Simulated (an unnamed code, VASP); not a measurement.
# InS in two plane-wave programs

Wanted: the spread between two codes on one cell, functional and k mesh. The structure shown is the end of the VASP relaxation below.

Method: plane waves, with VASP 6.6.1 beside it; single point at PBE and band structure at PBE, in the unnamed code.

## 1. The starting structure

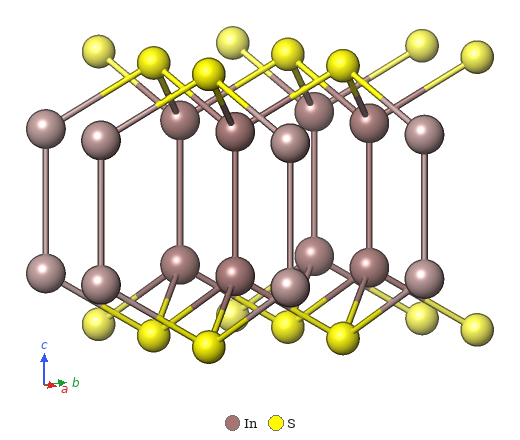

The cell as given, from the side, with the c axis up (indium brown, sulfur yellow). 2×2×1 cells are drawn. Some periodic images of atoms are drawn too.

The cell holds 4 atoms: 2 In and 2 S. Its edges and angles: a = 3.789 Å, b = 3.789 Å, c = 13.000 Å, α = 90.0°, β = 90.0°, γ = 120.0°. Vacuum lies along c.

## 2. VASP: relaxation, PBE

This run makes the geometry at which the two programs are then compared.

Lines of VASP's logs that name or quote its potential files are left out.

Contents of INCAR:

```
SYSTEM = InS
PREC = Accurate
ENCUT = 400
EDIFF = 1E-06
NELM = 100
ISMEAR = 0
SIGMA = 0.05
LREAL = .FALSE.
ALGO = Normal
GGA = PE
NBANDS = 25
LWAVE = .FALSE.
LCHARG = .FALSE.
KPAR = 4
IBRION = 2
NSW = 60
ISIF = 2
EDIFFG = -0.01
```

Contents of POSCAR:

```
InS
1.0
    3.7888400000      0.0000000000      0.0000000000
   -1.8944200000      3.2812316909      0.0000000000
    0.0000000000      0.0000000000     13.0000000000
In S
2 2
Direct
    0.3333333333      0.6666666667      0.6092307692
    0.3333333333      0.6666666667      0.3907692308
    0.6666666667      0.3333333333      0.6867046153
    0.6666666667      0.3333333333      0.3132953847
```

Contents of KPOINTS:

```
Automatic mesh
0
Gamma
6 6 1
0 0 0
```

PAW data sets: In_d and S (PBE family, release 64).

On the command line:

```
$ mpirun -np 8 vasp_std
```

Numbers of over 12 decimals in the logs are rounded to 6 here.

The log of the run:

```text
[banner, memory and clock lines left out]
running    8 mpi-ranks, on    1 nodes
 distrk:  each k-point on    2 cores,    4 groups
 distr:  one band on    1 cores,    2 groups

 POSCAR found type information on POSCAR InS
 POSCAR found :  2 types and       4 ions
|                                                                             |
|           W    W    AA    RRRRR   N    N  II  N    N   GGGG   !!!           |
|           W    W   A  A   R    R  NN   N  II  NN   N  G    G  !!!           |
|           W    W  A    A  R    R  N N  N  II  N N  N  G       !!!           |
|           W WW W  AAAAAA  RRRRR   N  N N  II  N  N N  G  GGG   !            |
|           WW  WW  A    A  R   R   N   NN  II  N   NN  G    G                |
|           W    W  A    A  R    R  N    N  II  N    N   GGGG   !!!           |
|                                                                             |
|     For optimal performance we recommend to set                             |
|       NCORE = 2 up to number-of-cores-per-socket                            |
|     NCORE specifies how many cores store one orbital (NPAR=cpu/NCORE).      |
|     This setting can greatly improve the performance of VASP for DFT.       |
|     The default, NCORE=1 might be grossly inefficient on modern             |
|     multi-core architectures or massively parallel machines. Do your        |
|     Unfortunately you need to use the default for GW and RPA                |
|     calculations (for HF NCORE is supported but not extensively tested      |
|     yet).                                                                   |
|                                                                             |

 LDA part: xc-table for (Slater+PW92), standard interpolation
|                                                                             |
|           W    W    AA    RRRRR   N    N  II  N    N   GGGG   !!!           |
|           W    W   A  A   R    R  NN   N  II  NN   N  G    G  !!!           |
|           W    W  A    A  R    R  N N  N  II  N N  N  G       !!!           |
|           W WW W  AAAAAA  RRRRR   N  N N  II  N  N N  G  GGG   !            |
|           WW  WW  A    A  R   R   N   NN  II  N   NN  G    G                |
|           W    W  A    A  R    R  N    N  II  N    N   GGGG   !!!           |
|                                                                             |
|     The number of bands has been changed from the values supplied in        |
|     The orbitals not found in the WAVECAR file will be initialized with     |
|     random numbers, which is usually adequate. For correlated               |
|     calculations, however, you should redo the groundstate calculation.     |
|     I found NBANDS = 25. Now, NBANDS = 26.                                  |
|                                                                             |

 POSCAR, INCAR and KPOINTS ok, starting setup
 FFT: planning ... GRIDC
 FFT: planning ... GRID_SOFT
 FFT: planning ... GRID
 WAVECAR not read
 entering main loop
       N       E                     dE             d eps       ncg     rms          rms(c)
DAV:   1     0.316913967474E+03    0.31691E+03   -0.15386E+04   364   0.122E+03
DAV:   2     0.228384807100E+02   -0.29408E+03   -0.28620E+03   390   0.328E+02
DAV:   3    -0.140897810000E+02   -0.36928E+02   -0.36675E+02   460   0.140E+02
DAV:   4    -0.156981457993E+02   -0.16084E+01   -0.16039E+01   468   0.335E+01
DAV:   5    -0.157697043061E+02   -0.71559E-01   -0.71544E-01   552   0.625E+00    0.118E+01
DAV:   6    -0.149623219543E+02    0.80738E+00   -0.16102E+00   514   0.195E+01    0.720E+00
DAV:   7    -0.149391388765E+02    0.23183E-01   -0.98146E-01   546   0.757E+00    0.185E+00
DAV:   8    -0.149248719006E+02    0.14267E-01   -0.13650E-01   564   0.452E+00    0.197E+00
DAV:   9    -0.149260524390E+02   -0.11805E-02   -0.10807E-02   422   0.606E-01    0.122E+00
DAV:  10    -0.149263478327E+02   -0.29539E-03   -0.19268E-03   520   0.620E-01    0.696E-01
DAV:  11    -0.149262446063E+02    0.10323E-03   -0.13465E-03   502   0.352E-01    0.160E-01
DAV:  12    -0.149262599766E+02   -0.15370E-04   -0.15982E-04   446   0.726E-02    0.108E-01
DAV:  13    -0.149263248123E+02   -0.64836E-04   -0.20952E-04   534   0.136E-01    0.858E-02
DAV:  14    -0.149263279812E+02   -0.31689E-05   -0.31460E-05   444   0.328E-02    0.867E-02
DAV:  15    -0.149263283704E+02   -0.38921E-06   -0.10150E-06   294   0.750E-03
   1 F= -.14926328E+02 E0= -.14926328E+02  d E =-.149263E+02
[...]
2 F= -.15286439E+02 E0= -.15286439E+02  d E =-.360110E+00
[...]
3 F= -.15286453E+02 E0= -.15286453E+02  d E =-.360125E+00
[...]
4 F= -.15333084E+02 E0= -.15333084E+02  d E =-.466309E-01
[...]
5 F= -.15393627E+02 E0= -.15393627E+02  d E =-.107173E+00
 curvature:  -2.00 expect dE=-0.159E-02 dE for cont linesearch -0.158E-02
 ZBRENT: extrapolating
 opt :   4.2643  next Energy=   -15.395538 (dE=-0.109E+00)
 bond charge predicted
       N       E                     dE             d eps       ncg     rms          rms(c)
DAV:   1    -0.153864646778E+02    0.71620E-02   -0.18211E+00   370   0.716E+00    0.631E-01
DAV:   2    -0.153959910688E+02   -0.95264E-02   -0.10339E-01   518   0.250E+00    0.208E-01
DAV:   3    -0.153958386751E+02    0.15239E-03   -0.17078E-03   496   0.297E-01    0.189E-01
DAV:   4    -0.153957841454E+02    0.54530E-04   -0.27997E-04   548   0.123E-01    0.109E-01
DAV:   5    -0.153957717448E+02    0.12401E-04   -0.54863E-05   538   0.630E-02    0.426E-02
DAV:   6    -0.153957704046E+02    0.13402E-05   -0.97019E-06   382   0.177E-02    0.258E-02
DAV:   7    -0.153957710136E+02   -0.60903E-06   -0.26174E-06   316   0.163E-02
   6 F= -.15395771E+02 E0= -.15395771E+02  d E =-.109318E+00
 curvature:  -2.41 expect dE=-0.364E-04 dE for cont linesearch -0.356E-04
 trial: gam=-0.01628 g(F)=  0.151E-04 g(S)=  0.000E+00 ort = 0.928E-03 (trialstep = 0.165E+01)
 search vector abs. value=  0.344E-06
 reached required accuracy - stopping structural energy minimisation
```

From OUTCAR (step 2):

```text
ion  position               nearest neighbor table
   1  0.333  0.667  0.609-   3 2.41   3 2.41   3 2.41   2 2.84
   2  0.333  0.667  0.391-   4 2.41   4 2.41   4 2.41   1 2.84
   3  0.667  0.333  0.687-   1 2.41   1 2.41   1 2.41
   4  0.667  0.333  0.313-   2 2.41   2 2.41   2 2.41

  LATTYP: Found a hexagonal cell.
 ALAT       =     3.7888400000
 C/A-ratio  =     3.4311293166

 Subroutine GETGRP returns: Found 12 space group operations
 (whereof 12 operations were pure point group operations)

The static configuration has the point symmetry D_3h.

 Found      7 irreducible k-points:

   k-points           NKPTS =      7   k-points in BZ     NKDIM =      7   number of bands    NBANDS=     26

   dimension x,y,z NGX =    28 NGY =   28 NGZ =   90
   dimension x,y,z NGXF=    56 NGYF=   56 NGZF=  180

   ENCUT  =  400.0 eV  29.40 Ry    5.42 a.u.   6.18  6.18 21.20*2*pi/ulx,y,z

   NELECT =      38.0000    total number of electrons

 k-points in reciprocal lattice and weights: Automatic mesh
   0.00000000  0.00000000  0.00000000       0.028
   0.16666667  0.00000000  0.00000000       0.167
   0.33333333  0.00000000  0.00000000       0.167
   0.50000000  0.00000000  0.00000000       0.083
   0.16666667  0.16666667  0.00000000       0.167
   0.33333333  0.16666667  0.00000000       0.333
   0.33333333  0.33333333  0.00000000       0.056

 average (electrostatic) potential at core
       1-100.0641       2-100.0641       3 -90.2533       4 -90.2533

 E-fermi :   0.3529

 k-point     1 :       0.0000    0.0000    0.0000
  band No.  band energies     occupation
    ...
     15      -0.2573      2.00000
     16      -0.2573      2.00000
     17      -0.2037      2.00000
     18      -0.2037      2.00000
     19       0.0018      2.00000
     20       2.3455      0.00000
     21       3.8701      0.00000
     22       6.0164      0.00000
     23       6.2508      0.00000
     24       6.2508      0.00000
    ...

 k-point     2 :       0.1667    0.0000    0.0000
  band No.  band energies     occupation
    ...
     15      -1.4284      2.00000
     16      -1.2523      2.00000
     17      -0.5558      2.00000
     18      -0.4735      2.00000
     19       0.1021      2.00000
     20       3.1235      0.00000
     21       4.4959      0.00000
     22       5.2929      0.00000
     23       6.1344      0.00000
     24       6.3579      0.00000
    ...

 k-point     3 :       0.3333    0.0000    0.0000
  band No.  band energies     occupation
    ...
     15      -2.5456      2.00000
     16      -1.6405      2.00000
     17      -1.0743      2.00000
     18      -0.9446      2.00000
     19      -0.0691      2.00000
     20       3.0452      0.00000
     21       3.3471      0.00000
     22       5.0050      0.00000
     23       5.5891      0.00000
     24       6.2914      0.00000
    ...

  Total        2.2117654      2.2117654      0.0103949      0.0000000     -0.0000000      0.0000000
  in kB       21.9261881     21.9261881      0.1030490      0.0000000     -0.0000000      0.0000000
  external PRESSURE =      14.6518084 kB  Pullay stress =       0.0000000 kB

  energy-cutoff  :      400.00
  volume of cell :      161.62
      direct lattice vectors                 reciprocal lattice vectors
     3.788840000  0.000000000  0.000000000     0.263933024  0.152381803  0.000000000
    -1.894420000  3.281231691  0.000000000     0.000000000  0.304763605  0.000000000
     0.000000000  0.000000000 13.000000000     0.000000000  0.000000000  0.076923077

 POSITION                                       TOTAL-FORCE (eV/Angst)
 -----------------------------------------------------------------------------------
     -0.00000      2.18749      7.90757        -0.000000      0.000000      0.007721
     -0.00000      2.18749      5.09243        -0.000000     -0.000000     -0.007721
      1.89442      1.09374      9.15842         0.000000      0.000000      0.009835
      1.89442      1.09374      3.84158         0.000000     -0.000000     -0.009835
 -----------------------------------------------------------------------------------
    total drift:                               -0.000001      0.000001     -0.000000

  FREE ENERGIE OF THE ION-ELECTRON SYSTEM (eV)
  ---------------------------------------------------
  free  energy   TOTEN  =       -15.3957710136 eV

  energy  without entropy=      -15.3957710136  energy(sigma->0) =      -15.39577101

 reached required accuracy - stopping structural energy minimisation

[... 3 further parts left out ...]
```

CONTCAR:

```
InS
   1.00000000000000
     3.7888400000000000    0.0000000000000000    0.0000000000000000
    -1.8944200000000000    3.2812316908999999    0.0000000000000000
     0.0000000000000000    0.0000000000000000   13.0000000000000000
  In              S
     2     2
Direct
     0.3333333332999970    0.6666666667000030    0.6082746673483463
     0.3333333332999970    0.6666666667000030    0.3917253326516538
     0.6666666667000030    0.3333333332999970    0.7044935504535146
     0.6666666667000030    0.3333333332999970    0.2955064495464854
```

## 3. The unnamed code: single point, PBE

The unnamed code runs on its default PAW (the set named soft_2) files.

The same cell, functional, mesh and smearing now go to the unnamed code, which takes its cutoff from its data sets.

Contents of input.yaml:

```yaml
crystal:
  lattice:
    - [3.78884, 0.0, 0.0]
    - [-1.89442, 3.28123169, 0.0]
    - [0.0, 0.0, 13.0]
  atoms:
    - { symbol: In, position: [0.33333333, 0.66666667, 0.60827467] }
    - { symbol: In, position: [0.33333333, 0.66666667, 0.39172533] }
    - { symbol: S, position: [0.66666667, 0.33333333, 0.70449355] }
    - { symbol: S, position: [0.66666667, 0.33333333, 0.29550645] }
hamiltonian:
  xc: pbe
  pseudopotentials: { kind: paw }
kpoints:
  mp_grid: { grid: [6, 6, 1] }
scf:
  occupations: { method: gaussian, width: 0.05 }
  n_extra_bands: 5
output:
  forces: true
  eigenvalues: true
```

On the command line:

```
$ dft run input.yaml --threads 2 --pin off --max-ram 4608MiB --backend cpu --events-out ev --progress --plain --runs-dir out
```

The log of the run:

```text
scf.n_extra_bands = 5 over 19 filled bands (N_el = 38.0): the run solves 24 bands
Engine: dft, aarch64-unknown-linux-gnu
Pseudopotentials: kind: paw
Pseudopotential: In, paw, valence charge 13, recommended cutoff 420 eV (normal), In.paw
Pseudopotential: S, paw, valence charge 6, recommended cutoff 420 eV (normal), S.paw
Functional definition: PBE
  parameter kappa = 0.804
  parameter beta = 0.066725
  exchange = pbe_x(kappa = kappa, mu = beta*pi^2/3)
  correlation = pbe_c(beta = beta)
Crystal: 4 atoms, lattice volume = 161.617 Å³
Basis set: ecut = 420 eV, 3163 PW (Γ), exchange–correlation on 54×54×180 points (8 copies of the dense FFT grid, shifted against one another)
Bands: 24, of which v1, the nominal top of the filled ones, is band 19 counted from 1 (18 counted from 0)
Symmetry: 12 space group operations
Space group: P-6m2 (ITA 187), of the structure as read, at distance tolerance 5.4e-5 Å
k-points: 7 of 36 (time reversal used)
Non-local potential: In, projectors of the file, l = 0: 2, l = 1: 2, l = 2: 2, l = 3: 2
Non-local potential: S, projectors of the file, l = 0: 2, l = 1: 2, l = 2: 2
PAW form: soft (Blöchl's): semilocal exchange-correlation on the pseudo side does not see the compensation charge
PAW one-centre angular grid: In, 590 points (default); XC on 64 Gauss nodes
PAW one-centre angular grid: S, 110 points (default); XC on 64 Gauss nodes
Initial density: superposition of atomic densities (neutral atoms: chi_scale 0, normalization atom), corrected by the library's trained network
Initial wavefunctions: pseudopotential atomic-orbital guess
Functional: x = pbe(κ = 0.804, μ = 0.219515), c = pbe(β = 0.066725)
SCF iter   1: F=—  HF=-13001.867299 eV  |F-HF|=—  |Δ(HF+E_count)|=         —  Δρ=1.64e-3  dr2=9.44e-3  ethr=1.77e-3  ⟨swp⟩=6.7  Hψ=879  notcnv=0
preconditioner: auto → Resta (q_TF=auto, 2.143 Å⁻¹)  ε∞=2.7  [insulator: Δε(μ)=2.223 eV  Ē_g=13.771 eV  σ=0.050 eV  W_gap=1.00  n_scr=26 (ndim 8)  ℏωp=18.0 eV  f_vac=0.366  D(μ)=0.00/eV (n_scr^D=0)  ε∞_Penn≈2.7  vacuum switching on, ρ_ref=1.4e-2 e/Å³]
SCF iter   2: F=—  HF=-13001.864892 eV  |F-HF|=—  |Δ(HF+E_count)|=   2.41e-3  Δρ=5.48e-4  dr2=1.01e-3  ethr=2.48e-5  ⟨swp⟩=2.0  Hψ=363  notcnv=0
SCF iter   3: F=—  HF=-13001.864999 eV  |F-HF|=—  |Δ(HF+E_count)|=   1.07e-4  Δρ=3.10e-4  dr2=1.55e-4  ethr=2.66e-6  ⟨swp⟩=2.6  Hψ=256  notcnv=0
SCF iter   4: F=—  HF=-13001.865277 eV  |F-HF|=—  |Δ(HF+E_count)|=   2.77e-4  Δρ=1.14e-4  dr2=2.64e-5  ethr=4.09e-7  ⟨swp⟩=2.4  Hψ=228  notcnv=0
SCF iter   5: F=—  HF=-13001.865167 eV  |F-HF|=—  |Δ(HF+E_count)|=   1.10e-4  Δρ=2.25e-5  dr2=1.06e-6  ethr=6.95e-8  ⟨swp⟩=2.6  Hψ=266  notcnv=0
SCF iter   6: F=-13001.865168 eV  HF=-13001.865168 eV  |F-HF|=2.98e-8  |Δ(HF+E_count)|=   7.91e-7  Δρ=4.52e-6  dr2=3.41e-8  ethr=2.63e-10  ⟨swp⟩=8.7  Hψ=964  notcnv=0
SCF 1 converged in 6 iterations: F = -13001.865168 eV  dr2 = 3.41e-8
  greatest PAW one-centre occupation: 0.982 electrons in one spin orbital (limit 2), on the In atom at site 0 (counted from 0), in its partial waves of l = 2
SCF converged after 6 iterations
Free energy (F): -13001.865168 eV
Harris-Foulkes:  -13001.865168 eV  (|F-HF|=2.98e-8)
Internal energy: -13001.865168 eV  (E = F + TS)
E sigma→0 (E₀):  -13001.865168 eV
Fermi energy:    2.404078 eV
--- Per-component energies (eV) ---
  E_band       = -297.721040
  E_kinetic    = 699.059449
  E_local      = -7894.575395  (includes V_loc(G=0)·N_el)
  E_nonlocal   = 792.523393
  E_hartree    = 3548.265452
  E_xc         = -623.870495
  E_vxc        = -372.235030  (∫ρ·V_xc dr)
  E_paw        = -9512.031492  (= ΣΔE_a)
  E_vpaw       = -619.022728  (= ΣTr[D̂ρ^β])
  E_aug_tail   = 0.000056  (compensation charges beyond the density's cutoff)
  E_ewald      = -11.236136
  E_smearing   = -0.000000  (= −TS)
  E_closure    = 0.000000  (closes the sum)
  Σ components = -13001.865168   (vs F -13001.865168, Δ=0.00e0)
--- Forces (eV/Å), atoms counted from 1 ---
  atom   1  In    -0.00000000    -0.00000000     0.00850303
  atom   2  In    -0.00000000    -0.00000000    -0.00850303
  atom   3  S      0.00000000     0.00000000     0.00992549
  atom   4  S      0.00000000     0.00000000    -0.00992549
  max |Σ_I F_I| component: 6.48e-17 eV/Å
--- Band table (eV; the first three rows and the last of 7) ---
  k-point 0: bands = [... 15 lower, 0.9231, 0.9767, 0.9767, 1.1852, 3.5201, 5.0485, 7.2082, 7.4196, ... 1 higher]
  k-point 1: bands = [... 15 lower, -0.0719, 0.6244, 0.7068, 1.2861, 4.3004, 5.6731, 6.4709, 7.3047, ... 1 higher]
  k-point 2: bands = [... 15 lower, -0.4524, 0.1056, 0.2354, 1.1148, 4.2237, 4.5267, 6.1809, 6.7626, ... 1 higher]
  k-point 6: bands = [... 15 lower, -1.5157, -0.3892, 0.0032, 0.5293, 4.0282, 4.9623, 5.5729, 6.5234, ... 1 higher]
```

It took 1.5 s on 2 threads of Arm Neoverse V2, shared host; peak memory 0.34 GiB; 2.6 s of CPU time.

## 4. Side by side

Known differences besides the PAW data sets themselves: the cutoff is 420 eV in the unnamed code and 400 eV in VASP; VASP leaves aspherical gradient terms in its spheres out (LASPH is not set), the unnamed code keeps them. Total energies have different zeros and are not compared.

The two programs side by side:

```
              quantity  unnamed  VASP  difference
gap on the k mesh (eV)   2.234  2.243      -0.009
```

[end of part 1 of 2]

[Lines on the potential files, build, host, timing and source positions are cut from VASP's logs without a mark.]

[Logs are printed without paths, hosts, clocks, repeated set-up lines and the standing remarks that a program may print on its own settings, such as how far it seeks lower states.]

[Hosts, paths, dates, database ids (printed as entryN), source tags and the programs' standing remarks are cut or masked in the printed files.]
